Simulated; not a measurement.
# [Cu(SH)2]- (CuH₂S₂−): an energy map over two coordinates

A grid of calculations on [Cu(SH)2]- (CuH2S2), charge −1, to see where the energy is lowest and how it rises around there.

The runs use an electronic-structure code; RKS PBE0-D4/def2-SVPD.

### Step 1. Starting geometry

5 atoms, charge -1, spin multiplicity 1.

Atoms are counted from 1 here; the program's logs count them from 0.

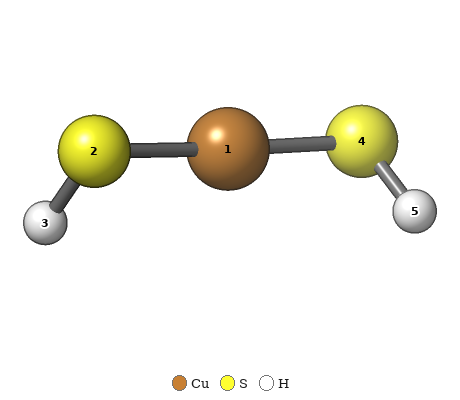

Start geometry, drawn with copper orange, sulfur yellow, hydrogen white; atoms are numbered from 1 in the order of the file.

Geometry (Å):

```xyz
5

Cu    0.1295   -0.3289    0.0073
S     0.2450   -0.2712    2.1871
H     0.8046    0.9735    2.2754
S     0.0385   -0.4495   -2.1712
H    -1.2176    0.0761   -2.2986
```

This geometry comes from a loose relaxation at PBE in a small basis, which is not shown.

### Step 2. Relaxing the molecule

File input.yaml:

```yaml
crystal:
  periodic: [false, false, false]
  atoms:
    - { symbol: Cu, position_ang: [0.129482, -0.328894, 0.007295] }
    - { symbol: S, position_ang: [0.244953, -0.271242, 2.187134] }
    - { symbol: H, position_ang: [0.804635, 0.973497, 2.275365] }
    - { symbol: S, position_ang: [0.038545, -0.449463, -2.171183] }
    - { symbol: H, position_ang: [-1.217615, 0.076102, -2.298601] }
total_charge: -1
basis:
  gaussian: { orbitals: def2-SVPD }
hamiltonian:
  xc: pbe0
  dispersion: d4
output:
  forces: true
relax:
  f_tol: 0.003
  max_steps: 120
```

Command:

```sh
$ dft run input.yaml --threads 1 --pin off --max-ram 2560MiB --backend cpu --events-out ev --progress --plain --runs-dir out
```

Log, shortened:

```text
Warning: RAYON_NUM_THREADS=1 ignored (pool sized by the plan → 1); use --threads N
[...]
Functional definition: PBE0
[...]
1080 factors; integrals over basis functions are off by at most 2.7e-4 eV
[...]
mean field -66321.58222009 eV, -2437.2731922053 hartree, gradient 7.2e-5 eV, S^2 0.000000; 0 other end points of the search recorded, 0 dependent functions left out
[...]
reference -66321.58225451 eV, -2437.2731934701 hartree; 32, 32 occupied and 72, 72 virtual orbitals, 1080 factors
relax step   1: F+E_penalty+E_count = -66321.68792610 eV  Δ(F+E_penalty+E_count) = +0.000e0 eV  max|allowed force component| = 3.139e-1 eV/Å  Δτ_max = 0.0000 Å  (25 SCF iters, accepted)
[...]
relax step   3: F+E_penalty+E_count = -66321.69339262 eV  Δ(F+E_penalty+E_count) = -8.402e-4 eV  max|allowed force component| = 3.779e-3 eV/Å  Δτ_max = 0.0053 Å  (33 SCF iters, accepted)
[...]
relax step   4: F+E_penalty+E_count = -66321.69339617 eV  Δ(F+E_penalty+E_count) = -3.552e-6 eV  max|allowed force component| = 2.724e-3 eV/Å  Δτ_max = 0.0017 Å  (20 SCF iters, accepted)
1080 factors; integrals over basis functions are off by at most 2.7e-4 eV
mean field -66321.58814952 eV, -2437.2734101077 hartree, gradient 6.0e-5 eV, S^2 0.000000; 1 other end points of the search recorded, 0 dependent functions left out
[...]
reference -66321.58818394 eV, -2437.2734113727 hartree; 32, 32 occupied and 72, 72 virtual orbitals, 1080 factors
Total energy: -66321.69343060 eV, -2437.2772791160 hartree
Atom 0 at     0.129797    -0.329849     0.007330 Å, force     0.000453    -0.001173     0.000009 eV/Å
Atom 1 at     0.250130    -0.264348     2.196230 Å, force    -0.000937    -0.002056     0.001500 eV/Å
Atom 2 at     0.802844     0.968807     2.281998 Å, force     0.000833     0.002724     0.000223 eV/Å
Atom 3 at     0.030227    -0.448239    -2.180395 Å, force     0.002115    -0.000911    -0.001393 eV/Å
Atom 4 at    -1.212998     0.073629    -2.305153 Å, force    -0.002465     0.001416    -0.000339 eV/Å
Dipole moment:    -0.063018     0.160201    -0.003560 e Å
```

Wall time 26 s (1 thread of Arm Neoverse V1, shared host); peak memory 0.23 GiB.

Step by step:

| step | energy from step 1 (eV) | largest force component (eV/Å) |
| --- | --- | --- |
| 1 | 0.0000 | 0.3139 |
| 2 | -0.0046 | 0.1192 |
| 3 | -0.0055 | 0.0038 |
| 4 | -0.0055 | 0.0027 |

Close pairs (by a distance rule), those that changed most:

| bond | before (Å) | after (Å) | change (Å) |
| --- | --- | --- | --- |
| S2–H3 | 1.368 | 1.354 | -0.014 |
| S4–H5 | 1.368 | 1.354 | -0.014 |
| Cu1–S2 | 2.184 | 2.193 | +0.010 |
| Cu1–S4 | 2.184 | 2.193 | +0.009 |

### Step 3. Setting up the map

First coordinate, angle S2–Cu1–S4 (carried through 180): 9 values from 140 to 220 °. Second coordinate, change of the bonds Cu1–S2, Cu1–S4, all alike: 9 values from −0.241 to 0.373 Å.

Nothing else is relaxed (all other coordinates rigid). Energies count from the relaxed molecule at the same level. Points are written as (first, second).

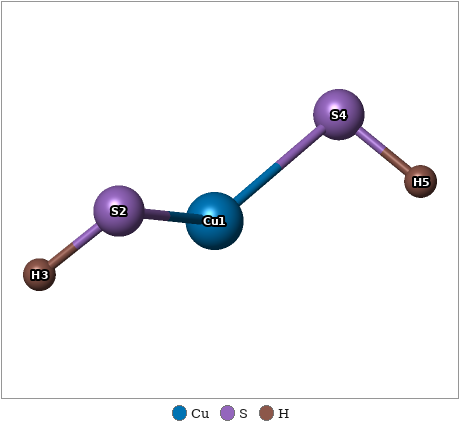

The geometry at (220°, 0.219 Å).

Of the runs on the grid, 3 are shown in the steps below; the others differ only in the two coordinates.

### Step 4. Grid point (180°, −0.011 Å)

File input.yaml:

```yaml
crystal:
  periodic: [false, false, false]
  atoms:
    - { symbol: Cu, position_ang: [0.129797, -0.329849, 0.00733] }
    - { symbol: S, position_ang: [0.249562, -0.292942, 2.185911] }
    - { symbol: H, position_ang: [0.803154, 0.938606, 2.287624] }
    - { symbol: S, position_ang: [0.030821, -0.475866, -2.167715] }
    - { symbol: H, position_ang: [-1.212775, 0.04346, -2.299209] }
total_charge: -1
basis:
  gaussian: { orbitals: def2-SVPD }
hamiltonian:
  xc: pbe0
  dispersion: d4
output:
  forces: true
```

Command:

```sh
$ dft run input.yaml --threads 1 --pin off --max-ram 2560MiB --backend cpu --events-out ev --progress --plain --runs-dir out
```

Log, shortened:

```text
Warning: RAYON_NUM_THREADS=1 ignored (pool sized by the plan → 1); use --threads N
[...]
[... 1 set-up line as earlier in the session ...]
[...]
1015 factors; integrals over basis functions are off by at most 1.2e-3 eV
[...]
mean field -66321.58591893 eV, -2437.2733281352 hartree, gradient 3.9e-5 eV, S^2 0.000000; 0 other end points of the search recorded, 0 dependent functions left out
[...]
reference -66321.58595327 eV, -2437.2733293969 hartree; 32, 32 occupied and 72, 72 virtual orbitals, 1015 factors
Total energy: -66321.69164369 eV, -2437.2772134483 hartree
Atom 0 at     0.129797    -0.329849     0.007330 Å, force     0.000653    -0.036511     0.001455 eV/Å
Atom 1 at     0.249562    -0.292942     2.185911 Å, force     0.006008     0.018875     0.099272 eV/Å
Atom 2 at     0.803154     0.938606     2.287624 Å, force     0.002507     0.006281     0.011148 eV/Å
Atom 3 at     0.030821    -0.475866    -2.167715 Å, force    -0.004116     0.008742    -0.104679 eV/Å
Atom 4 at    -1.212775     0.043460    -2.299209 Å, force    -0.005053     0.002613    -0.007195 eV/Å
Dipole moment:    -0.063021     0.174114    -0.003059 e Å
```

Wall time 4.8 s (1 thread of Arm Neoverse V1, shared host); peak memory 0.21 GiB.

On the map this point reads 0.0018 eV.

### Step 5. Point (220°, 0.219 Å)

File input.yaml:

```yaml
crystal:
  periodic: [false, false, false]
  atoms:
    - { symbol: Cu, position_ang: [0.129797, -0.329849, 0.00733] }
    - { symbol: S, position_ang: [0.254967, -1.11641, 2.284232] }
    - { symbol: H, position_ang: [0.831243, -0.004261, 2.798578] }
    - { symbol: S, position_ang: [0.031386, -1.304653, -2.19692] }
    - { symbol: H, position_ang: [-1.221299, -0.884899, -2.493749] }
total_charge: -1
basis:
  gaussian: { orbitals: def2-SVPD }
hamiltonian:
  xc: pbe0
  dispersion: d4
output:
  forces: true
```

Command:

```sh
$ dft run input.yaml --threads 1 --pin off --max-ram 2560MiB --backend cpu --events-out ev --progress --plain --runs-dir out
```

Log, shortened:

```text
Warning: RAYON_NUM_THREADS=1 ignored (pool sized by the plan → 1); use --threads N
[...]
[... 1 set-up line as earlier in the session ...]
[...]
1015 factors; integrals over basis functions are off by at most 1.1e-3 eV
[...]
mean field -66320.98737940 eV, -2437.2513322131 hartree, gradient 1.4e-5 eV, S^2 0.000000; 0 other end points of the search recorded, 0 dependent functions left out
[...]
reference -66320.98741425 eV, -2437.2513334939 hartree; 32, 32 occupied and 72, 72 virtual orbitals, 1015 factors
Total energy: -66321.08907520 eV, -2437.2550694650 hartree
Atom 0 at     0.129797    -0.329849     0.007330 Å, force     0.000167    -1.455781     0.063155 eV/Å
Atom 1 at     0.254967    -1.116410     2.284232 Å, force    -0.017140     0.741948    -1.050892 eV/Å
Atom 2 at     0.831243    -0.004261     2.798578 Å, force    -0.008714    -0.028982     0.089598 eV/Å
Atom 3 at     0.031386    -1.304653    -2.196920 Å, force     0.003579     0.739180     0.922525 eV/Å
Atom 4 at    -1.221299    -0.884899    -2.493749 Å, force     0.022107     0.003635    -0.024386 eV/Å
Dipole moment:    -0.060538     0.640190     0.007136 e Å
```

Wall time 4.9 s (1 thread of Arm Neoverse V1, shared host); peak memory 0.21 GiB.

That is 0.60 eV from the zero.

### Step 6. Grid point (140°, −0.088 Å)

File input.yaml:

```yaml
crystal:
  periodic: [false, false, false]
  atoms:
    - { symbol: Cu, position_ang: [0.129797, -0.329849, 0.00733] }
    - { symbol: S, position_ang: [0.2377, 0.42352, 1.970131] }
    - { symbol: H, position_ang: [0.767734, 1.625926, 1.643319] }
    - { symbol: S, position_ang: [0.038621, 0.256152, -2.012596] }
    - { symbol: H, position_ang: [-1.194564, 0.812412, -1.954721] }
total_charge: -1
basis:
  gaussian: { orbitals: def2-SVPD }
hamiltonian:
  xc: pbe0
  dispersion: d4
output:
  forces: true
```

Command:

```sh
$ dft run input.yaml --threads 1 --pin off --max-ram 2560MiB --backend cpu --events-out ev --progress --plain --runs-dir out
```

Log, shortened:

```text
Warning: RAYON_NUM_THREADS=1 ignored (pool sized by the plan → 1); use --threads N
[...]
[... 1 set-up line as earlier in the session ...]
[...]
1015 factors; integrals over basis functions are off by at most 1.1e-3 eV
[...]
mean field -66321.15034373 eV, -2437.2573210416 hartree, gradient 7.7e-5 eV, S^2 0.000000; 0 other end points of the search recorded, 0 dependent functions left out
[...]
reference -66321.15037677 eV, -2437.2573222560 hartree; 32, 32 occupied and 72, 72 virtual orbitals, 1015 factors
Total energy: -66321.26490216 eV, -2437.2615309865 hartree
Atom 0 at     0.129797    -0.329849     0.007330 Å, force     0.002398     0.200841    -0.002587 eV/Å
Atom 1 at     0.237700     0.423520     1.970131 Å, force     0.052877    -0.000157     1.529275 eV/Å
Atom 2 at     0.767734     1.625926     1.643319 Å, force    -0.021130    -0.085517    -0.141875 eV/Å
Atom 3 at     0.038621     0.256152    -2.012596 Å, force    -0.037970    -0.095138    -1.435379 eV/Å
Atom 4 at    -1.194564     0.812412    -1.954721 Å, force     0.003826    -0.020029     0.050565 eV/Å
Dipole moment:    -0.063669    -0.196419    -0.012541 e Å
```

Run time: 5 s. Hardware: 1 thread of Arm Neoverse V1, shared host; peak memory 0.22 GiB.

Energy on the map's scale: 0.43 eV.

### Step 7. Energy over the grid

81 points were computed. Energies in eV, from the relaxed molecule at the same level:

| change of the bonds Cu1–S2, Cu1–S4, all alike (Å) ↓, angle S2–Cu1–S4 (carried through 180) (°) → | 140 | 150 | 160 | 170 | 180 | 190 | 200 | 210 | 220 |
| --- | --- | --- | --- | --- | --- | --- | --- | --- | --- |
| 0.373 | 0.99 | 0.90 | 0.84 | 0.80 | 0.79 | 0.81 | 0.86 | 0.92 | 1.02 |
| 0.296 | 0.76 | 0.67 | 0.60 | 0.56 | 0.55 | 0.57 | 0.62 | 0.69 | 0.80 |
| 0.219 | 0.56 | 0.46 | 0.39 | 0.35 | 0.34 | 0.36 | 0.41 | 0.49 | 0.60 |
| 0.143 | 0.41 | 0.30 | 0.22 | 0.17 | 0.16 | 0.18 | 0.24 | 0.33 | 0.46 |
| 0.066 | 0.32 | 0.19 | 0.10 | 0.05 | 0.04 | 0.06 | 0.13 | 0.23 | 0.37 |
| −0.011 | 0.31 | 0.17 | 0.07 | 0.02 | 0.00 | 0.03 | 0.10 | 0.21 | 0.37 |
| −0.088 | 0.43 | 0.27 | 0.17 | 0.10 | 0.09 | 0.12 | 0.20 | 0.32 | 0.49 |
| −0.164 | 0.72 | 0.55 | 0.43 | 0.36 | 0.34 | 0.37 | 0.46 | 0.60 | 0.79 |
| −0.241 | 1.26 | 1.07 | 0.93 | 0.86 | 0.84 | 0.88 | 0.97 | 1.13 | 1.34 |

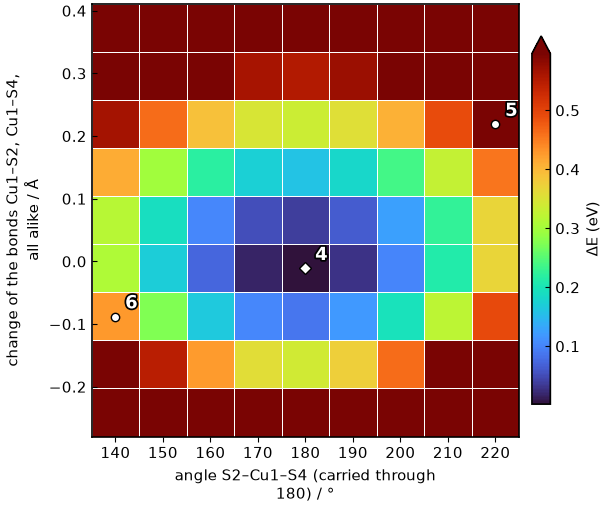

The map; numbers mark the steps of this session that print a point's run. The picture shows one coloured cell a grid point, one colour for all values above the top of the scale.

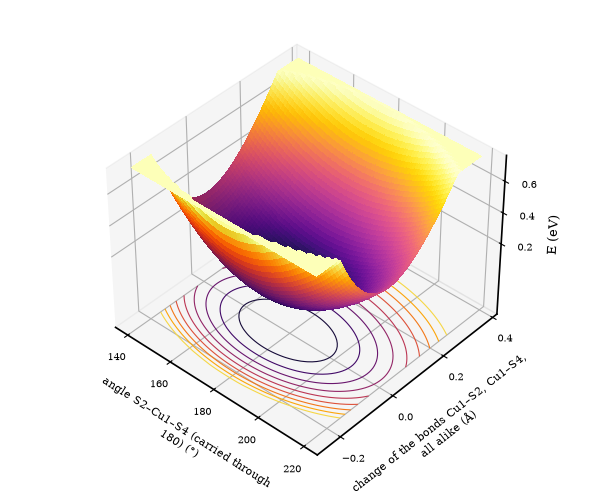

The same map in relief. The picture shows a relief with its contours projected below, the highest walls cut off. Between grid points the surface is interpolated.

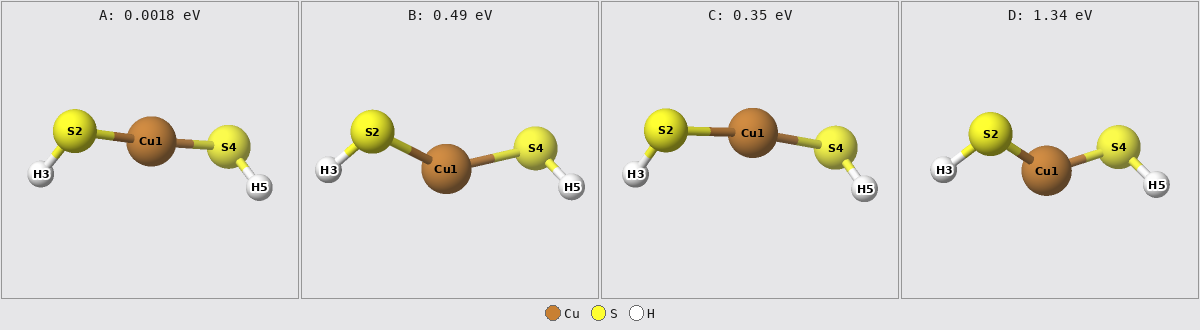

Structures on the grid, at one scale: A at (180°, −0.011 Å); B at (210°, 0.219 Å); C at (170°, 0.219 Å); D at (220°, −0.241 Å).

The largest force on an atom (eV/Å) at each point:

| change of the bonds Cu1–S2, Cu1–S4, all alike (Å) ↓, angle S2–Cu1–S4 (carried through 180) (°) → | 140 | 150 | 160 | 170 | 180 | 190 | 200 | 210 | 220 |
| --- | --- | --- | --- | --- | --- | --- | --- | --- | --- |
| 0.373 | 1.48 | 1.47 | 1.51 | 1.54 | 1.56 | 1.58 | 1.59 | 1.59 | 1.58 |
| 0.296 | 1.45 | 1.35 | 1.39 | 1.42 | 1.44 | 1.47 | 1.48 | 1.48 | 1.53 |
| 0.219 | 1.38 | 1.15 | 1.20 | 1.23 | 1.25 | 1.28 | 1.30 | 1.30 | 1.46 |
| 0.143 | 1.25 | 0.98 | 0.91 | 0.94 | 0.97 | 1.00 | 1.02 | 1.06 | 1.32 |
| 0.066 | 1.04 | 0.82 | 0.56 | 0.51 | 0.53 | 0.57 | 0.64 | 0.89 | 1.08 |
| −0.011 | 0.70 | 0.58 | 0.41 | 0.20 | 0.11 | 0.27 | 0.47 | 0.63 | 0.72 |
| −0.088 | 1.53 | 1.35 | 1.19 | 1.08 | 1.01 | 1.02 | 1.08 | 1.19 | 1.33 |
| −0.164 | 2.81 | 2.62 | 2.47 | 2.35 | 2.28 | 2.29 | 2.35 | 2.45 | 2.59 |
| −0.241 | 4.65 | 4.46 | 4.29 | 4.17 | 4.09 | 4.10 | 4.16 | 4.26 | 4.41 |

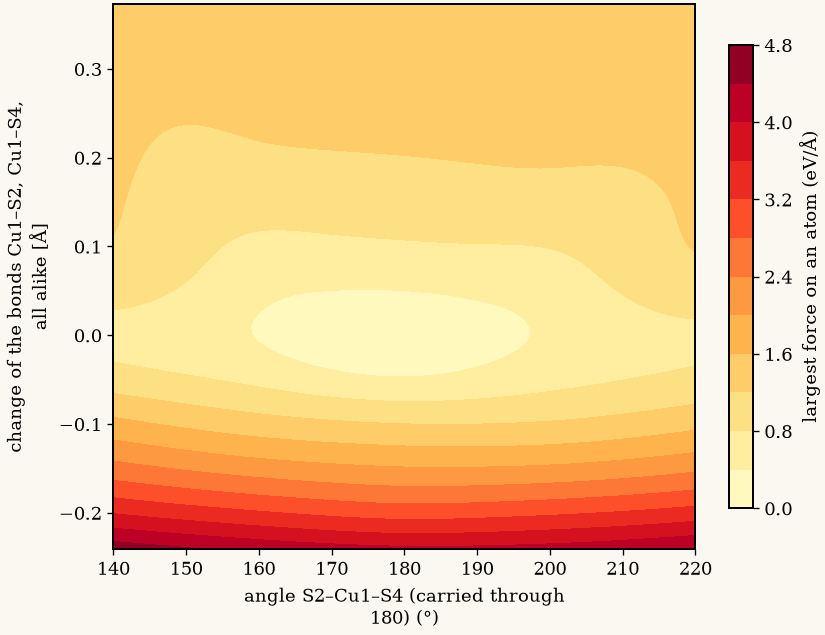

The largest force on an atom over the grid. In the figure: filled contours. Between grid points the surface is interpolated.

### Step 8. Summary of results

```
                       quantity                                                                           value
                   lowest point                                                     (180°, −0.011 Å), 0.0018 eV
         highest computed point                                      (220°, −0.241 Å), 1.34 eV above the lowest
largest force on an atom (eV/Å)  0.11 at (180°, −0.011 Å) to 4.65 at (140°, −0.241 Å); 0.11 at the lowest point
        time for the whole task                                                  8 min on 1 thread, shared host
```

The lowest computed point is at (180°, −0.011 Å), 0.0018 eV from the relaxed molecule at the same level. The grid is coarse, so the lowest point of the scanned range may lie between grid points; coordinates that were held can hide deeper minima. No other kind of well shows on this grid. The highest computed point, (220°, −0.241 Å), lies 1.34 eV above the lowest. Round the minimum the two coordinates are nearly uncoupled.
